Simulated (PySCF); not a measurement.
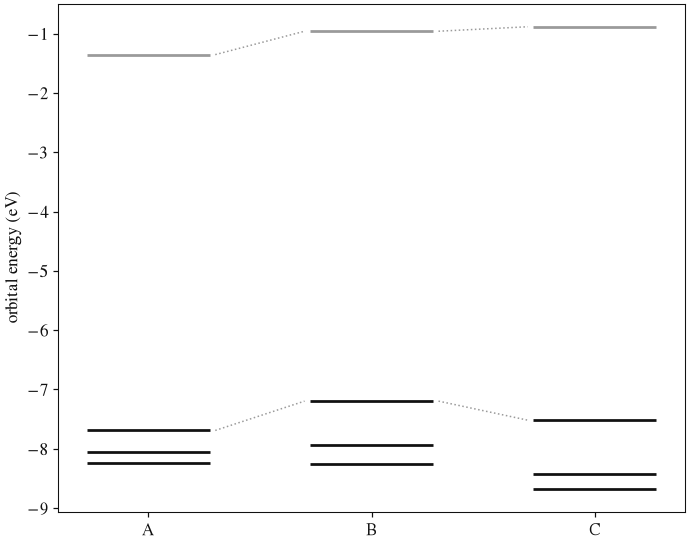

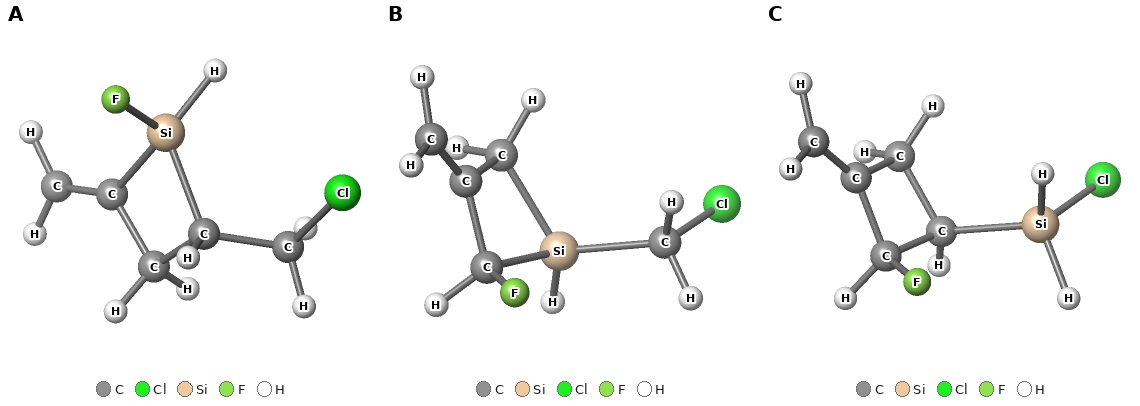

Related molecules: A is C₅H₈ClFSi, SMILES C=C1C[C@@H](CCl)[Si@@H]1F; B is C₅H₈ClFSi, SMILES C=C1C[Si@@H](CCl)[C@H]1F; C is C₅H₈ClFSi, SMILES C=C1C[C@@H]([SiH2]Cl)[C@H]1F. Frontier orbital energies, B3LYP/def2-SVPD in PySCF 2.14.0, at a GFN2-xTB geometry (no frequency check); drawn are at most three filled levels and, in grey, the LUMO with any level within 0.03 eV of it; dotted lines join the HOMOs and the LUMOs.

Question: What does the change do to the frontier levels?

Answer: From A to B the HOMO rises by 0.49 eV and the LUMO rises by 0.39 eV, so the separation goes from 6.33 to 6.23 eV. From A to C the HOMO rises by 0.17 eV and the LUMO rises by 0.47 eV, so the separation goes from 6.33 to 6.63 eV.

Limits of at least one run: one conformer of a flexible molecule; the tight-binding geometry is rougher than a DFT one and adds to the error.

Cost: 3 timed runs behind this (TDDFT B3LYP/def2-SVPD; inputs of 16 atoms) needed 57 to 65 s of wall time each, on one thread of Arm Neoverse V2. The hosts were shared, so the times are rough.
